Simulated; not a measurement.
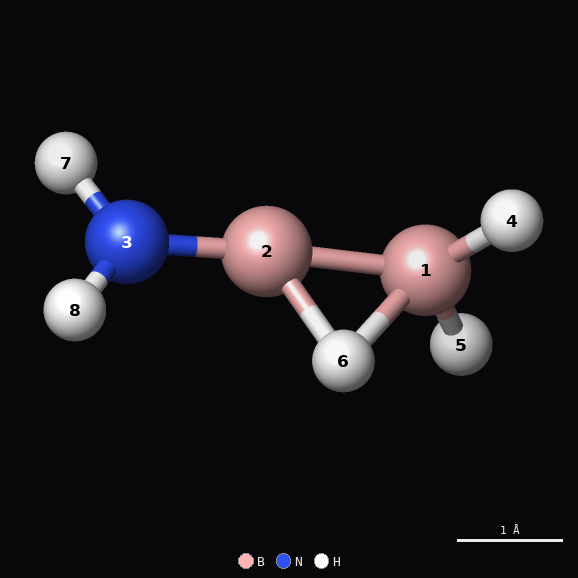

Orthographic view with a scale bar. Computed geometry: PBE-D4/def2-SVP optimisation. No frequency run is at hand to confirm it as a minimum.

Write Cartesian coordinates in Å in the frame of the picture: x to the right, y up, z towards the viewer, origin at the mean of the atomic positions.

```xyz
8
B2H5N
B    1.35   0.00  -0.39
B   -0.17   0.18  -0.08
N   -1.51   0.27   0.24
H    2.18   0.48   0.36
H    1.69  -0.71  -1.32
H    0.56  -0.87   0.45
H   -2.09   1.03  -0.12
H   -2.01  -0.38   0.85
```

The run behind this (8 atoms in its input) needed 9.5 s on 2 threads of Arm Neoverse V1. The host was shared, so the time is rough. The program was a development build.
